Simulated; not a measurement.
# SnRu4: one candidate of a structure search, part 2 of 4

The task: take a trial cell of SnRu4 to zero force and stress.

DFT PBE, scalar-relativistic, plane waves, PAW.

## Step 3: Coarse relaxation

Input file input.yaml:

```yaml
crystal:
  lattice:
    - [-2.69415793, 2.69415793, 2.69415793]
    - [2.69415793, -2.69415793, 2.69415793]
    - [2.69415793, 2.69415793, -2.69415793]
  atoms:
    - { symbol: Sn, position: [0.0, 0.0, 0.0] }
    - { symbol: Ru, position: [0.5, 0.5, 0.5] }
    - { symbol: Ru, position: [0.5, 0.0, 0.0] }
    - { symbol: Ru, position: [0.0, 0.0, 0.5] }
    - { symbol: Ru, position: [0.0, 0.5, 0.0] }
basis:
  ecutwfc: 420
kpoints:
  mp_grid: { grid: [4, 4, 4] }
hamiltonian:
  xc: pbe
scf:
  occupations: { method: gaussian, width: 0.1 }
  lower_state_search: "off"
output:
  forces: true
  stress: true
  eigenvalues: true
relax:
  adjacent_minimum: "off"
  f_tol: 0.04
  max_steps: 70
  cell: { stress_tol: 0.4 }
```

On the command line:

```bash
$ dft run input.yaml --threads 1 --pin off --max-ram 2560MiB --backend cpu --events-out ev --progress --plain --runs-dir out
```

Output:

```text
Warning: RAYON_NUM_THREADS=1 ignored (pool sized by the plan → 1); use --threads N
Engine: dft, x86_64-unknown-linux-gnu
Pseudopotentials: kind: paw
Pseudopotential: Sn, paw, valence charge 14, recommended cutoff 420 eV (normal), Sn.paw
Pseudopotential: Ru, paw, valence charge 16, recommended cutoff 420 eV (normal), Ru.paw
Functional definition: PBE
  parameter kappa = 0.804
  parameter beta = 0.06672455060314922
  exchange = pbe_x(kappa = kappa, mu = beta*pi^2/3)
  correlation = pbe_c(beta = beta)
Crystal: 5 atoms, lattice volume = 78.222 Å³
Basis set: ecut = 420 eV, 1505 PW (Γ), exchange–correlation on 64×64×64 points (8 copies of the dense FFT grid, shifted against one another)
Bands: 47, of which v1, the nominal top of the filled ones, is band 39 counted from 1 (38 counted from 0)
Symmetry: 48 space group operations
Space group: Im-3m (ITA 229), of the structure as read, at distance tolerance 4.3e-5 Å
k-points: 8 of 64
Non-local potential: Sn, projectors of the file, l = 0: 2, l = 1: 2, l = 2: 2, l = 3: 2
Non-local potential: Ru, projectors of the file, l = 0: 3, l = 1: 2, l = 2: 2, l = 3: 1
PAW form: soft (Blöchl's): semilocal exchange-correlation on the pseudo side does not see the compensation charge
PAW one-centre angular grid: Sn, 590 points (default); XC on 64 Gauss nodes
PAW one-centre angular grid: Ru, 590 points (default); XC on 64 Gauss nodes
Initial density: superposition of atomic densities (neutral atoms: chi_scale 0, normalization atom), corrected by the library's trained network
Initial wavefunctions: pseudopotential atomic-orbital guess
Functional: x = pbe(κ = 0.804, μ = 0.2195149727645171), c = pbe(β = 0.06672455060314922)
SCF iter   1: F=—  HF=-29528.017681 eV  |F-HF|=—  |Δ(HF+E_count)|=         —  Δρ=1.04e-2  dr2=6.35e-2  ethr=1.77e-3  ⟨swp⟩=6.0  Hψ=1350  notcnv=0
preconditioner: auto → Kerker (q_TF=auto, 2.727 Å⁻¹)  [metal: Δε(μ)=0.033 eV  Ē_g=9.471 eV  σ=0.100 eV  W_gap=0.18  n_scr=18 (ndim 8)  ℏωp=28.5 eV  f_vac=0.000  D(μ)=10.46/eV (n_scr^D=140)]
SCF iter   2: F=—  HF=-29528.004596 eV  |F-HF|=—  |Δ(HF+E_count)|=   1.31e-2  Δρ=3.69e-3  dr2=1.39e-2  ethr=8.14e-5  ⟨swp⟩=1.1  Hψ=441  notcnv=0
SCF iter   3: F=—  HF=-29528.001321 eV  |F-HF|=—  |Δ(HF+E_count)|=   3.27e-3  Δρ=1.35e-3  dr2=1.14e-3  ethr=1.78e-5  ⟨swp⟩=2.5  Hψ=586  notcnv=0
SCF iter   4: F=—  HF=-29528.001075 eV  |F-HF|=—  |Δ(HF+E_count)|=   2.46e-4  Δρ=4.33e-4  dr2=9.24e-5  ethr=1.46e-6  ⟨swp⟩=2.0  Hψ=490  notcnv=0
SCF iter   5: F=—  HF=-29528.001046 eV  |F-HF|=—  |Δ(HF+E_count)|=   2.96e-5  Δρ=7.77e-5  dr2=4.01e-6  ethr=1.18e-7  ⟨swp⟩=2.1  Hψ=604  notcnv=0
SCF iter   6: F=—  HF=-29528.001045 eV  |F-HF|=—  |Δ(HF+E_count)|=   4.43e-7  Δρ=2.42e-5  dr2=2.95e-7  ethr=5.14e-9  ⟨swp⟩=2.0  Hψ=582  notcnv=0
SCF iter   7: F=-29528.001045 eV  HF=-29528.001045 eV  |F-HF|=1.09e-8  |Δ(HF+E_count)|=   1.01e-8  Δρ=7.15e-6  dr2=3.32e-8  ethr=1.28e-10  ⟨swp⟩=7.9  Hψ=1506  notcnv=0
SCF 1 converged in 7 iterations: F = -29528.001045 eV  dr2 = 3.32e-8
relax step   1: F+E_penalty+E_count = -29528.00104527 eV  Δ(F+E_penalty+E_count) = +0.000e0 eV  max|allowed force component| = 7.447e-29 eV/Å  Δτ_max = 0.0000 Å  P = +53.722 GPa  Ω = 78.222 Å³  (7 SCF iters, dr2 threshold 1.00e-7 eV, accepted)
Crystal: 5 atoms, lattice volume = 90.229 Å³
Basis set: ecut = 420 eV, 1745 PW (Γ), exchange–correlation on 64×64×64 points (8 copies of the dense FFT grid, shifted against one another)
Initial density: handed on by an earlier stage of this run
Initial wavefunctions: those handed on with the density
iter 1 solved again at ethr=2.06e-4 eV; its pass at ethr=3.10e-3 eV (dr2=1.61e-1 eV) is discarded
SCF iter   1: F=—  HF=-29530.372036 eV  |F-HF|=—  |Δ(HF+E_count)|=         —  Δρ=1.33e-2  dr2=1.61e-1  ethr=2.06e-4  ⟨swp⟩=1.2  Hψ=1907  notcnv=0
preconditioner: auto → Kerker (q_TF=auto, 2.663 Å⁻¹)  [metal: Δε(μ)=0.016 eV  Ē_g=8.515 eV  σ=0.100 eV  W_gap=0.09  n_scr=18 (ndim 8)  ℏωp=26.5 eV  f_vac=0.000  D(μ)=11.90/eV (n_scr^D=176)]
SCF iter   2: F=—  HF=-29530.345767 eV  |F-HF|=—  |Δ(HF+E_count)|=   2.63e-2  Δρ=5.25e-3  dr2=3.39e-2  ethr=2.06e-4  ⟨swp⟩=1.0  Hψ=376  notcnv=0
SCF iter   3: F=—  HF=-29530.341464 eV  |F-HF|=—  |Δ(HF+E_count)|=   4.30e-3  Δρ=1.69e-3  dr2=2.61e-3  ethr=4.34e-5  ⟨swp⟩=2.2  Hψ=483  notcnv=0
SCF iter   4: F=—  HF=-29530.341148 eV  |F-HF|=—  |Δ(HF+E_count)|=   3.16e-4  Δρ=3.03e-4  dr2=1.56e-4  ethr=3.34e-6  ⟨swp⟩=2.0  Hψ=484  notcnv=0
SCF iter   5: F=—  HF=-29530.341135 eV  |F-HF|=—  |Δ(HF+E_count)|=   1.28e-5  Δρ=1.12e-4  dr2=1.56e-5  ethr=2.00e-7  ⟨swp⟩=2.0  Hψ=507  notcnv=0
SCF iter   6: F=—  HF=-29530.341132 eV  |F-HF|=—  |Δ(HF+E_count)|=   3.80e-6  Δρ=3.28e-5  dr2=7.47e-7  ethr=2.01e-8  ⟨swp⟩=2.0  Hψ=544  notcnv=0
SCF iter   7: F=-29530.341131 eV  HF=-29530.341131 eV  |F-HF|=1.88e-8  |Δ(HF+E_count)|=   1.24e-7  Δρ=1.10e-5  dr2=7.10e-8  ethr=6.41e-10  ⟨swp⟩=6.2  Hψ=1395  notcnv=0
SCF 2 converged in 7 iterations: F = -29530.341131 eV  dr2 = 7.10e-8
relax step   2: F+E_penalty+E_count = -29530.34113136 eV  Δ(F+E_penalty+E_count) = -2.340e0 eV  max|allowed force component| = 1.867e-29 eV/Å  Δτ_max = 0.0000 Å  P = +13.784 GPa  Ω = 90.229 Å³  energy of the carried Pulay correction = -1.394e-2 eV  (7 SCF iters, dr2 threshold 5.00e-7 eV, accepted)
Crystal: 5 atoms, lattice volume = 95.267 Å³
Basis set: ecut = 420 eV, 1865 PW (Γ), exchange–correlation on 64×64×64 points (8 copies of the dense FFT grid, shifted against one another)
iter 1 solved again at ethr=4.42e-5 eV; its pass at ethr=3.10e-3 eV (dr2=3.44e-2 eV) is discarded
SCF iter   1: F=—  HF=-29530.610128 eV  |F-HF|=—  |Δ(HF+E_count)|=         —  Δρ=5.49e-3  dr2=3.45e-2  ethr=4.42e-5  ⟨swp⟩=2.0  Hψ=1570  notcnv=0
preconditioner: auto → Kerker (q_TF=auto, 2.639 Å⁻¹)  [metal: Δε(μ)=0.041 eV  Ē_g=8.261 eV  σ=0.100 eV  W_gap=0.22  n_scr=18 (ndim 8)  ℏωp=25.8 eV  f_vac=0.000  D(μ)=12.95/eV (n_scr^D=200)]
SCF iter   2: F=—  HF=-29530.604270 eV  |F-HF|=—  |Δ(HF+E_count)|=   5.86e-3  Δρ=2.38e-3  dr2=8.86e-3  ethr=4.42e-5  ⟨swp⟩=1.0  Hψ=376  notcnv=0
SCF iter   3: F=—  HF=-29530.602694 eV  |F-HF|=—  |Δ(HF+E_count)|=   1.58e-3  Δρ=6.68e-4  dr2=6.72e-4  ethr=1.14e-5  ⟨swp⟩=2.0  Hψ=492  notcnv=0
SCF iter   4: F=—  HF=-29530.602542 eV  |F-HF|=—  |Δ(HF+E_count)|=   1.52e-4  Δρ=1.56e-4  dr2=5.64e-5  ethr=8.61e-7  ⟨swp⟩=2.0  Hψ=491  notcnv=0
SCF iter   5: F=—  HF=-29530.602544 eV  |F-HF|=—  |Δ(HF+E_count)|=   2.42e-6  Δρ=5.75e-5  dr2=3.73e-6  ethr=7.23e-8  ⟨swp⟩=2.0  Hψ=507  notcnv=0
SCF iter   6: F=-29530.602543 eV  HF=-29530.602543 eV  |F-HF|=7.32e-8  |Δ(HF+E_count)|=   8.91e-7  Δρ=1.52e-5  dr2=2.13e-7  ethr=6.41e-10  ⟨swp⟩=7.0  Hψ=1543  notcnv=0
SCF 3 converged in 6 iterations: F = -29530.602543 eV  dr2 = 2.13e-7
relax step   3: F+E_penalty+E_count = -29530.60254337 eV  Δ(F+E_penalty+E_count) = -2.614e-1 eV  max|allowed force component| = 2.356e-29 eV/Å  Δτ_max = 0.0000 Å  P = +3.648 GPa  Ω = 95.267 Å³  energy of the carried Pulay correction = -1.922e-2 eV  (6 SCF iters, dr2 threshold 5.00e-7 eV, accepted)
Crystal: 5 atoms, lattice volume = 97.220 Å³
iter 1 solved again at ethr=6.12e-6 eV; its pass at ethr=3.10e-3 eV (dr2=4.77e-3 eV) is discarded
SCF iter   1: F=—  HF=-29530.626103 eV  |F-HF|=—  |Δ(HF+E_count)|=         —  Δρ=2.05e-3  dr2=4.94e-3  ethr=6.12e-6  ⟨swp⟩=2.0  Hψ=1619  notcnv=0
preconditioner: auto → Kerker (q_TF=auto, 2.630 Å⁻¹)  [metal: Δε(μ)=0.049 eV  Ē_g=8.184 eV  σ=0.100 eV  W_gap=0.26  n_scr=18 (ndim 8)  ℏωp=25.5 eV  f_vac=0.000  D(μ)=13.03/eV (n_scr^D=200)]
SCF iter   2: F=—  HF=-29530.625213 eV  |F-HF|=—  |Δ(HF+E_count)|=   8.90e-4  Δρ=8.82e-4  dr2=1.24e-3  ethr=6.12e-6  ⟨swp⟩=1.0  Hψ=376  notcnv=0
SCF iter   3: F=—  HF=-29530.624978 eV  |F-HF|=—  |Δ(HF+E_count)|=   2.35e-4  Δρ=2.39e-4  dr2=8.36e-5  ethr=1.59e-6  ⟨swp⟩=2.0  Hψ=501  notcnv=0
SCF iter   4: F=—  HF=-29530.624977 eV  |F-HF|=—  |Δ(HF+E_count)|=   1.46e-6  Δρ=5.47e-5  dr2=7.06e-6  ethr=1.07e-7  ⟨swp⟩=2.1  Hψ=503  notcnv=0
SCF iter   5: F=—  HF=-29530.624975 eV  |F-HF|=—  |Δ(HF+E_count)|=   1.84e-6  Δρ=2.10e-5  dr2=5.66e-7  ethr=9.06e-9  ⟨swp⟩=2.2  Hψ=525  notcnv=0
SCF iter   6: F=-29530.624975 eV  HF=-29530.624975 eV  |F-HF|=6.19e-9  |Δ(HF+E_count)|=   1.30e-7  Δρ=5.75e-6  dr2=2.98e-8  ethr=6.41e-10  ⟨swp⟩=5.1  Hψ=1291  notcnv=0
SCF 4 converged in 6 iterations: F = -29530.624975 eV  dr2 = 2.98e-8
relax step   4: F+E_penalty+E_count = -29530.62497479 eV  Δ(F+E_penalty+E_count) = -2.243e-2 eV  max|allowed force component| = 2.543e-29 eV/Å  Δτ_max = 0.0000 Å  P = +0.410 GPa  Ω = 97.220 Å³  energy of the carried Pulay correction = -2.118e-2 eV  (6 SCF iters, dr2 threshold 5.00e-7 eV, accepted)
Crystal: 5 atoms, lattice volume = 97.485 Å³
iter 1 solved again at ethr=1.01e-7 eV; its pass at ethr=3.10e-3 eV (dr2=7.84e-5 eV) is discarded
SCF iter   1: F=—  HF=-29530.625048 eV  |F-HF|=—  |Δ(HF+E_count)|=         —  Δρ=2.72e-4  dr2=8.77e-5  ethr=1.01e-7  ⟨swp⟩=2.0  Hψ=1489  notcnv=0
preconditioner: auto → Kerker (q_TF=auto, 2.629 Å⁻¹)  [metal: Δε(μ)=0.055 eV  Ē_g=8.183 eV  σ=0.100 eV  W_gap=0.29  n_scr=18 (ndim 8)  ℏωp=25.5 eV  f_vac=0.000  D(μ)=12.98/eV (n_scr^D=200)]
SCF iter   2: F=—  HF=-29530.625052 eV  |F-HF|=—  |Δ(HF+E_count)|=   3.58e-6  Δρ=1.17e-4  dr2=2.17e-5  ethr=1.01e-7  ⟨swp⟩=1.0  Hψ=376  notcnv=0
SCF iter   3: F=—  HF=-29530.625048 eV  |F-HF|=—  |Δ(HF+E_count)|=   4.12e-6  Δρ=3.15e-5  dr2=1.40e-6  ethr=2.79e-8  ⟨swp⟩=2.0  Hψ=502  notcnv=0
iter 4 did not close the SCF: its close was put off for the readings that it lacked (scf_convergence_deferred on its scf_iter line)
SCF iter   4: F=-29530.625048 eV  HF=-29530.625048 eV  |F-HF|=9.22e-8  |Δ(HF+E_count)|=   3.16e-7  Δρ=7.18e-6  dr2=1.22e-7  ethr=1.79e-9  ⟨swp⟩=2.2  Hψ=532  notcnv=0
iter 5 did not close the SCF: its close was put off for the readings that it lacked (scf_convergence_deferred on its scf_iter line)
SCF iter   5: F=-29530.625048 eV  HF=-29530.625048 eV  |F-HF|=6.04e-9  |Δ(HF+E_count)|=   3.19e-8  Δρ=2.79e-6  dr2=1.09e-8  ethr=1.56e-10  ⟨swp⟩=2.0  Hψ=499  notcnv=0
SCF iter   6: F=-29530.625048 eV  HF=-29530.625048 eV  |F-HF|=1.24e-10  |Δ(HF+E_count)|=   2.31e-9  Δρ=7.86e-7  dr2=6.01e-10  ethr=1.40e-11  ⟨swp⟩=2.0  Hψ=1061  notcnv=0
SCF 5 converged in 6 iterations: F = -29530.625048 eV  dr2 = 6.01e-10
relax step   5: F+E_penalty+E_count = -29530.62504758 eV  Δ(F+E_penalty+E_count) = -7.279e-5 eV  max|allowed force component| = 1.893e-29 eV/Å  Δτ_max = 0.0000 Å  P = -0.003 GPa  Ω = 97.485 Å³  energy of the carried Pulay correction = -2.144e-2 eV  (6 SCF iters, dr2 threshold 4.21e-7 eV, accepted)
Basis set: ecut = 420 eV, 1865 PW (Γ), exchange–correlation on 72×72×72 points (8 copies of the dense FFT grid, shifted against one another)
Initial wavefunctions: pseudopotential atomic-orbital guess (no wavefunctions were taken with the density)
iter 1 solved again at ethr=1.50e-7 eV; its pass at ethr=3.10e-3 eV (dr2=1.17e-4 eV) is discarded
SCF iter   1: F=—  HF=-29530.651080 eV  |F-HF|=—  |Δ(HF+E_count)|=         —  Δρ=1.14e-3  dr2=9.49e-5  ethr=1.50e-7  ⟨swp⟩=3.8  Hψ=2346  notcnv=0
preconditioner: auto → Kerker (q_TF=auto, 2.629 Å⁻¹)  [metal: Δε(μ)=0.055 eV  Ē_g=8.184 eV  σ=0.100 eV  W_gap=0.29  n_scr=18 (ndim 8)  ℏωp=25.5 eV  f_vac=0.000  D(μ)=12.94/eV (n_scr^D=200)]
SCF iter   2: F=—  HF=-29530.653869 eV  |F-HF|=—  |Δ(HF+E_count)|=   2.79e-3  Δρ=5.81e-4  dr2=2.28e-5  ethr=1.22e-7  ⟨swp⟩=2.9  Hψ=560  notcnv=0
SCF iter   3: F=—  HF=-29530.654814 eV  |F-HF|=—  |Δ(HF+E_count)|=   9.45e-4  Δρ=7.66e-5  dr2=1.76e-6  ethr=2.92e-8  ⟨swp⟩=2.6  Hψ=642  notcnv=0
SCF iter   4: F=—  HF=-29530.654829 eV  |F-HF|=—  |Δ(HF+E_count)|=   1.42e-5  Δρ=9.37e-6  dr2=6.78e-8  ethr=2.26e-9  ⟨swp⟩=2.1  Hψ=497  notcnv=0
SCF iter   5: F=—  HF=-29530.654829 eV  |F-HF|=—  |Δ(HF+E_count)|=   1.54e-7  Δρ=2.47e-6  dr2=5.39e-9  ethr=8.69e-11  ⟨swp⟩=2.0  Hψ=633  notcnv=0
SCF iter   6: F=-29530.654829 eV  HF=-29530.654829 eV  |F-HF|=2.98e-10  |Δ(HF+E_count)|=   1.59e-9  Δρ=6.24e-7  dr2=2.36e-10  ethr=4.10e-12  ⟨swp⟩=4.9  Hψ=1207  notcnv=0
SCF 6 converged in 6 iterations: F = -29530.654829 eV  dr2 = 2.36e-10
relax step   6: F+E_penalty+E_count = -29530.65482870 eV  Δ(F+E_penalty+E_count) = -2.978e-2 eV  max|allowed force component| = 1.603e-29 eV/Å  Δτ_max = 0.0000 Å  P = +0.374 GPa  Ω = 97.485 Å³  stress off target by 3.74e-1 GPa  SCF on the basis re-selected at this cell (its energy is not comparable with the rows above)  (6 SCF iters)
basis re-selected at this cell: Δ(F+E_penalty+E_count) = -2.978e-2 eV, ΔP = +0.376 GPa vs the last step (what re-selecting the basis moved, of the pressure what is left beyond the Pulay correction that the steps carried, after the strain that the cell walked since its last selection, with what the two solves' SCF thresholds leave and, on support functions, any second-order correction that the steps lacked; it is no measure of the basis error at this ecutwfc). The dense FFT grid was sized anew with the basis: this SCF ran on 36×36×36 points, the steps before it on 32×32×32, so part of this shift can come from that change (see relax.cell in the input reference). This SCF's stress stands 3.74e-1 GPa from its target on what of the cell is left free (relax.cell.stress_tol is 4.00e-1 GPa) and its largest allowed force component is 1.60e-29 eV/Å (relax.f_tol is 4.00e-2 eV/Å): within both
SCF converged after 6 iterations
Free energy (F): -29530.654829 eV
Harris-Foulkes:  -29530.654829 eV  (|F-HF|=2.98e-10)
Internal energy: -29530.590148 eV  (E = F + TS)
E sigma→0 (E₀):  -29530.622488 eV
Entropy (-TS):   -0.064681 eV (-12.936 meV/atom)
Fermi energy:    14.605920 eV
--- Per-component energies (eV) ---
  E_band       = -734.320139
  E_kinetic    = 2245.587393
  E_local      = -7989.206972  (includes V_loc(G=0)·N_el)
  E_nonlocal   = 1354.837107
  E_hartree    = 2976.154579
  E_xc         = -1136.829246
  E_vxc        = -1042.305660  (∫ρ·V_xc dr)
  E_paw        = -17988.335854  (= ΣΔE_a)
  E_vpaw       = -1255.539850  (= ΣTr[D̂ρ^β])
  E_aug_tail   = -0.000785  (compensation charges beyond the density's cutoff)
  E_ewald      = -8992.796371
  E_smearing   = -0.064681  (= −TS)
  E_closure    = 0.000000  (closes the sum)
  Σ components = -29530.654829   (vs F -29530.654829, Δ=0.00e0)
--- Forces (eV/Å), atoms counted from 1 ---
  atom   1  Sn     0.00000000     0.00000000     0.00000000
  atom   2  Ru     0.00000000    -0.00000000    -0.00000000
  atom   3  Ru     0.00000000    -0.00000000    -0.00000000
  atom   4  Ru     0.00000000    -0.00000000    -0.00000000
  atom   5  Ru     0.00000000     0.00000000     0.00000000
  max |Σ_I F_I| component: 8.41e-29 eV/Å
--- Stress (GPa, compression-positive) ---
        0.373770       0.000000       0.000000
        0.000000       0.373770      -0.000000
       -0.000000       0.000000       0.373770
  P = ⅓ Tr σ = 0.3738 GPa (3.738 kbar)
--- Band table (eV; the first three rows and the last of 8) ---
  k-point 0: bands = ["-57.4704", "-57.4256", "-57.4256", "-57.4256", "-27.6474", "-27.6474", "-27.6474", "-27.5418", "-27.5418", "-27.5418", "-27.3824", "-27.3391", "-27.3391", "-27.3391", "-27.2696", "-27.2696", "-6.2014", "-6.2014", "-6.2014", "-6.0356", "-6.0356", "4.8284", "10.6478", "11.1824", "11.1824", "11.6568", "11.6568", "12.2373", "12.2373", "12.2373", "14.0552", "14.0552", "14.0552", "14.3320", "14.3320", "14.3320", "14.4390", "14.4390", "14.4390", "15.3086", "15.3086", "15.3086", "16.3732", "16.3732", "16.3732", "18.9260", "18.9260"]
  k-point 1: bands = ["-57.4637", "-57.4321", "-57.4257", "-57.4256", "-27.6405", "-27.6351", "-27.6077", "-27.5243", "-27.5229", "-27.5018", "-27.4180", "-27.3740", "-27.3715", "-27.3316", "-27.3092", "-27.2848", "-6.1981", "-6.1738", "-6.1470", "-6.0293", "-6.0291", "5.3383", "10.8367", "11.2757", "11.2915", "11.6789", "11.6896", "11.9529", "12.0165", "12.6096", "12.7536", "13.1341", "13.3225", "13.8802", "14.2643", "14.3771", "14.4161", "14.5986", "14.9834", "15.0898", "15.1308", "15.1993", "15.4180", "16.4293", "17.3427", "17.9149", "19.1494"]
  k-point 2: bands = ["-57.4480", "-57.4476", "-57.4257", "-57.4255", "-27.6350", "-27.6247", "-27.5139", "-27.5092", "-27.4825", "-27.4776", "-27.4317", "-27.4283", "-27.4071", "-27.4036", "-27.3113", "-27.3112", "-6.1948", "-6.1464", "-6.0917", "-6.0227", "-6.0226", "6.0827", "9.6755", "10.9864", "11.4007", "11.8965", "12.1638", "12.1967", "12.4475", "12.7978", "12.8948", "13.2305", "13.4443", "13.5050", "13.5470", "13.7090", "14.1446", "14.2791", "14.3100", "14.6539", "14.6617", "14.7718", "14.8682", "16.8562", "17.7300", "18.1483", "19.2188"]
  k-point 7: bands = ["-57.4475", "-57.4475", "-57.4475", "-57.4036", "-27.7249", "-27.5835", "-27.5835", "-27.5835", "-27.5711", "-27.5711", "-27.3532", "-27.3532", "-27.3532", "-27.2904", "-27.2904", "-27.2904", "-6.0862", "-6.0862", "-6.0862", "-6.0112", "-6.0112", "7.6627", "9.3646", "9.3646", "9.3646", "11.7694", "11.7694", "11.7694", "12.1038", "12.1038", "12.1038", "13.5108", "13.5108", "13.5108", "14.0877", "14.0877", "14.0877", "14.7827", "14.8771", "14.8771", "15.5455", "15.5455", "16.4666", "16.4666", "18.1771", "18.1771", "18.1771"]
--- Relaxed structure (5 steps of the walk, 5 accepted, 1 SCFs on fresh bases) ---
  F+E_penalty+E_count = -29530.65482870 eV   max|allowed force component| = 1.603e-29 eV/Å   (the final SCF, on the basis selected at the relaxed cell)
  cell:  # Å, volume = 97.4847 Å³
    - [-2.8992931288420327, 2.8992931288420323, 2.8992931288420327]
    - [2.8992931288420327, -2.8992931288420323, 2.8992931288420327]
    - [2.8992931288420327, 2.8992931288420323, -2.8992931288420327]
  atoms:
    - { symbol: Sn, position: [-2.382847126296915e-34, 1.0770469010862093e-33, 7.911052459305796e-34] }
    - { symbol: Ru, position: [0.5, 0.5, 0.5] }
    - { symbol: Ru, position: [0.5, 0.0, 0.0] }
    - { symbol: Ru, position: [0.0, 0.0, 0.5] }
    - { symbol: Ru, position: [0.0, 0.5, 0.0] }
```

Wall time 26 s (1 thread of AMD EPYC (Zen 3), shared host); peak memory 0.4 GiB.

Step by step:

| step | energy from step 1 (eV/cell) | largest force component (eV/Å) | pressure (GPa) | volume (Å³) |
| --- | --- | --- | --- | --- |
| 1 | 0.0000 | 0.0000 | 53.72 | 78.22 |
| 2 | -2.3401 | 0.0000 | 13.78 | 90.23 |
| 3 | -2.6015 | 0.0000 | 3.65 | 95.27 |
| 4 | -2.6239 | 0.0000 | 0.41 | 97.22 |
| 5 | -2.6240 | 0.0000 | 0.00 | 97.48 |
| 6 | -2.6538 | 0.0000 | 0.37 | 97.48 |

Step 1 is the start. Step 6 repeats the geometry before it on a plane-wave basis chosen anew for that cell, so its energy need not be comparable with the rows above.

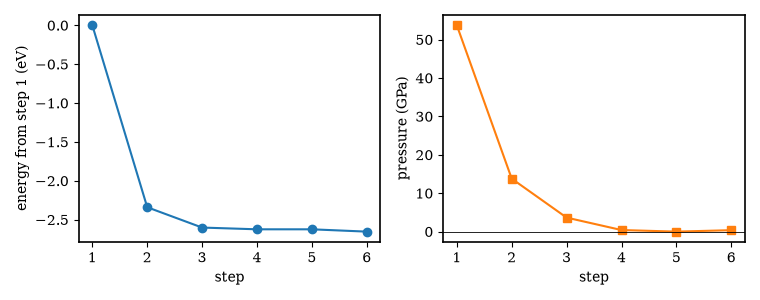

Energy and pressure along the relaxation.

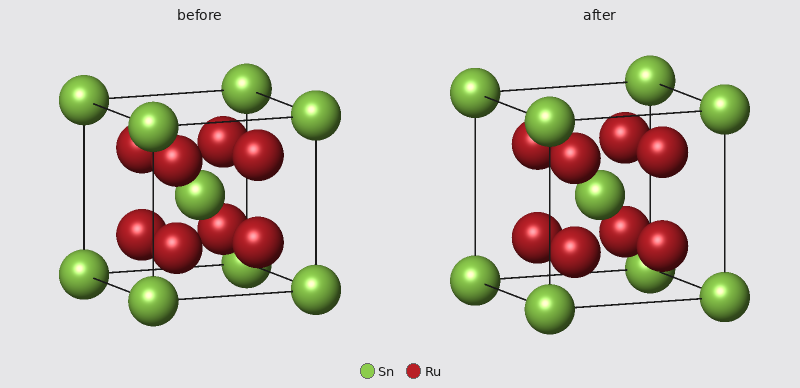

Before and after, at one scale.

Lengths and angles in the start's conventional setting:

|  | before | after | change |
| --- | --- | --- | --- |
| a (Å) | 5.388 | 5.799 | +7.6 % |
| b (Å) | 5.388 | 5.799 | +7.6 % |
| c (Å) | 5.388 | 5.799 | +7.6 % |
| volume (Å³/atom) | 15.64 | 19.50 | +24.6 % |
| shortest distance (Å) | 2.333 | 2.511 | +7.6 % |
| space group (0.01 Å) | Im-3m | Im-3m | same |

Forces and stress were held to the start's 48 operations: a distortion of lower symmetry was not tested.

(Continued in part 3 of 4.)
